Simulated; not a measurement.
**One shape, several levels: C2H6BCl3S (B(SMe2)Cl3)**

We compute a comparison of 3 runs (HF/def2-SVP, B3LYP/6-31G, B3LYP/6-31G*) of C2H6BCl3S (B(SMe2)Cl3). 

Program for the calculation: unnamed code.

3 further runs of the same task are left out: 3 set aside as unsound or not needed.

## 1. Starting point

The species is C2H6BCl3S (13 atoms), meant as a singlet with charge 0. As SMILES, `CS(C)->B(Cl)(Cl)Cl`. The coordinates come from a GFN2-xTB relaxation.

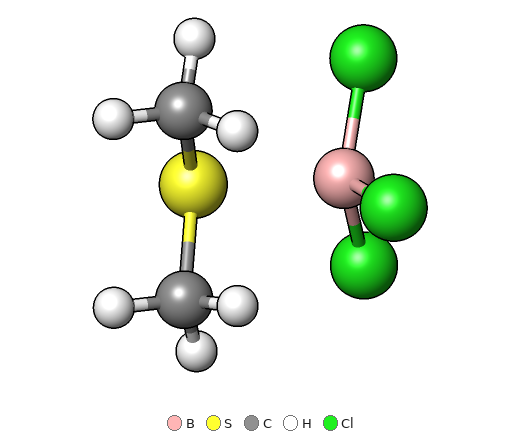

The structure, seen from a chosen angle (boron pink, sulfur yellow, carbon grey, hydrogen white, chlorine green).

## 2. Energy and forces at HF/def2-SVP (run 1)

Contents of in.yaml:

```yaml
crystal:
  periodic: [false, false, false]
  atoms:
    - {symbol: B, position_ang: [0.466040, 0.724900, -1.574160]}
    - {symbol: S, position_ang: [0.405350, 0.646300, 0.587300]}
    - {symbol: C, position_ang: [0.967510, -1.058800, 0.847400]}
    - {symbol: C, position_ang: [-1.378160, 0.422170, 0.833150]}
    - {symbol: H, position_ang: [0.438140, -1.717170, 0.164560]}
    - {symbol: H, position_ang: [0.786110, -1.330630, 1.881850]}
    - {symbol: H, position_ang: [2.031630, -1.076780, 0.634270]}
    - {symbol: H, position_ang: [-1.736620, -0.350280, 0.158590]}
    - {symbol: H, position_ang: [-1.555280, 0.158090, 1.870300]}
    - {symbol: H, position_ang: [-1.851110, 1.370870, 0.599730]}
    - {symbol: Cl, position_ang: [2.226110, 0.661940, -1.941590]}
    - {symbol: Cl, position_ang: [-0.347190, 2.284840, -1.953470]}
    - {symbol: Cl, position_ang: [-0.452540, -0.735450, -2.107930]}
basis:
  gaussian: {orbitals: def2-SVP}
output: {forces: true, orbitals: {seedname: orbitals}}
accuracy: high
hamiltonian: {xc: hf}
```

Command:

```sh
$ dft run in.yaml --threads 1 --pin off --max-ram 3480MiB --events-out events.jsonl --progress --plain --runs-dir runs
```

Log:

```text
Warning: RAYON_NUM_THREADS=1 ignored (pool sized by the plan → 1); use --threads N
[... 12 lines left out ...]
Total energy: -51141.93126452 eV, -1879.4313087252 hartree
[... 13 lines left out ...]
Dipole moment:    -0.277368    -0.431334     1.103906 e Å
```

It took 19 s on 1 thread of Intel Xeon at 2.70GHz, shared host; peak memory 0.71 GiB.

## 3. Energy and forces at B3LYP/6-31G (run 2)

Contents of run.yaml:

```yaml
crystal:
  periodic: [false, false, false]
  atoms:
    - symbol: B
      position_ang: [0.466040, 0.724900, -1.574160]
    - symbol: S
      position_ang: [0.405350, 0.646300, 0.587300]
    - symbol: C
      position_ang: [0.967510, -1.058800, 0.847400]
    - symbol: C
      position_ang: [-1.378160, 0.422170, 0.833150]
    - symbol: H
      position_ang: [0.438140, -1.717170, 0.164560]
    - symbol: H
      position_ang: [0.786110, -1.330630, 1.881850]
    - symbol: H
      position_ang: [2.031630, -1.076780, 0.634270]
    - symbol: H
      position_ang: [-1.736620, -0.350280, 0.158590]
    - symbol: H
      position_ang: [-1.555280, 0.158090, 1.870300]
    - symbol: H
      position_ang: [-1.851110, 1.370870, 0.599730]
    - symbol: Cl
      position_ang: [2.226110, 0.661940, -1.941590]
    - symbol: Cl
      position_ang: [-0.347190, 2.284840, -1.953470]
    - symbol: Cl
      position_ang: [-0.452540, -0.735450, -2.107930]
basis:
  gaussian:
    orbitals: 6-31G
hamiltonian:
  xc: {name: B3LYP}
accuracy: high
output: {forces: true, orbitals: {seedname: orbitals}}
```

Command:

```sh
$ dft run run.yaml --threads 1 --pin off --max-ram 3480MiB --events-out events.jsonl --progress --plain --runs-dir runs
```

Log:

```text
Warning: RAYON_NUM_THREADS=1 ignored (pool sized by the plan → 1); use --threads N
[... 16 lines left out ...]
Total energy: -51251.68684264 eV, -1883.4647518259 hartree
[... 13 lines left out ...]
Dipole moment:    -0.307470    -0.478360     1.178187 e Å
```

It took 22 s on 1 thread of Intel Xeon at 2.70GHz, shared host; peak memory 0.47 GiB.

## 4. Energy and forces at B3LYP/6-31G(d) (Cartesian functions) (run 3)

Changes to in.yaml since step 2:

```diff
@@ -17,5 +17,5 @@
 basis:
-  gaussian: {orbitals: def2-SVP}
+  gaussian: {orbitals: "6-31G*"}
+hamiltonian: {xc: {name: B3LYP}}
+accuracy: high
 output: {forces: true, orbitals: {seedname: orbitals}}
-accuracy: high
-hamiltonian: {xc: hf}
```

Command:

```sh
$ dft run in.yaml --threads 1 --pin off --max-ram 3480MiB --events-out events.jsonl --progress --plain --runs-dir runs
```

Log:

```text
Warning: RAYON_NUM_THREADS=1 ignored (pool sized by the plan → 1); use --threads N
[... 16 lines left out ...]
Total energy: -51254.95494825 eV, -1883.5848524920 hartree
[... 13 lines left out ...]
Dipole moment:    -0.277951    -0.432090     1.114598 e Å
```

It took 34 s on 1 thread of Intel Xeon at 2.70GHz, shared host; peak memory 0.7 GiB.

## 5. Overview of the runs

```tsv
run	level	Cartesian functions	energy (Eh)	dipole moment (D)	HOMO energy (eV)	LUMO energy (eV)	wall time
1	HF/def2-SVP	no	-1879.431309	5.85	-10.98	4.22	19 s
2	B3LYP/6-31G	no	-1883.464752	6.28	-7.90	0.04	22 s
3	B3LYP/6-31G* (Cartesian functions)	yes	-1883.584852	5.90	-7.73	-0.06	34 s
```

## 6. Outcome

| quantity | value |
| --- | --- |
| run 3: total energy | -1883.58485 Eh |
| run 3: dipole moment | 5.90 D |
| run 3: HOMO energy | -7.73 eV |
| run 3: LUMO energy | -0.06 eV |
| run 3: HOMO–LUMO gap | 7.67 eV |
| run 3: largest force on an atom | 0.728 eV/Å |

In words: The dipole moment (its size) runs from 5.85 D (HF/def2-SVP) to 6.28 D (B3LYP/6-31G). The two ends differ in method and basis. The HOMO–LUMO gap runs from 7.67 eV (B3LYP/6-31G*) to 15.19 eV (HF/def2-SVP). All runs together took 74 s, the longest 34 s.
